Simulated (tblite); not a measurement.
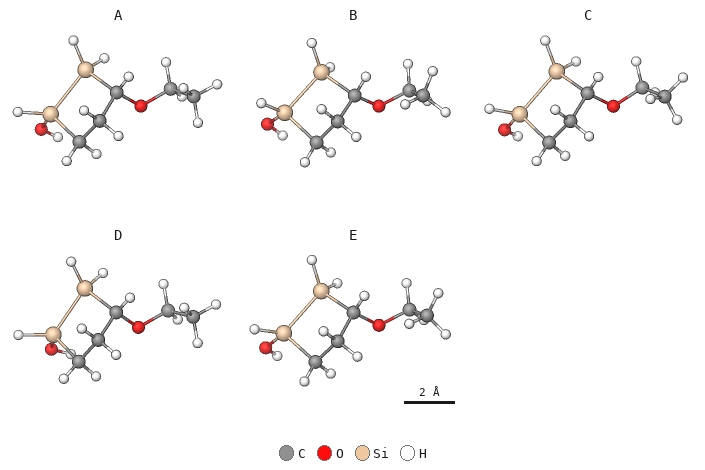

5 geometries from one relaxation of C$_{5}$H$_{14}$O$_{2}$Si$_{2}$, in shuffled order. A ball-and-stick model, seen from a free direction.

Computed with GFN2-xTB geometry optimisation, gas phase (tblite). 

### Put them in the order of the run, from the start to the converged end.

B, E, C, A, D. They are steps 0, 33, 50, 90, 154, at +102.6 kJ/mol, +13.8 kJ/mol, +7.67 kJ/mol, +1.81 kJ/mol relative to the last. After 154 geometry steps the energy has fallen by 102.6 kJ/mol. An H atom moves most after the best rigid fit: 1.36 Å. Largest moves by element: H 1.36 Å, O 0.88 Å, C 0.44 Å, Si 0.36 Å. Among the contacts that change: C–O 1.357 → 1.439 Å, Si–Si 2.240 → 2.306 Å, O–Si 1.697 → 1.633 Å, C–H 1.142 → 1.087 Å. Bond angles that change, for instance: O–Si–H 114.2° → 99.4°, Si–Si–H 108.1° → 121.0°, Si–C–H 103.9° → 115.3°. Groups turn about C–C by about 50°, C–Si by about 20°. The run took 2.8 s on 1 thread of Arm Neoverse N1, on a shared host.
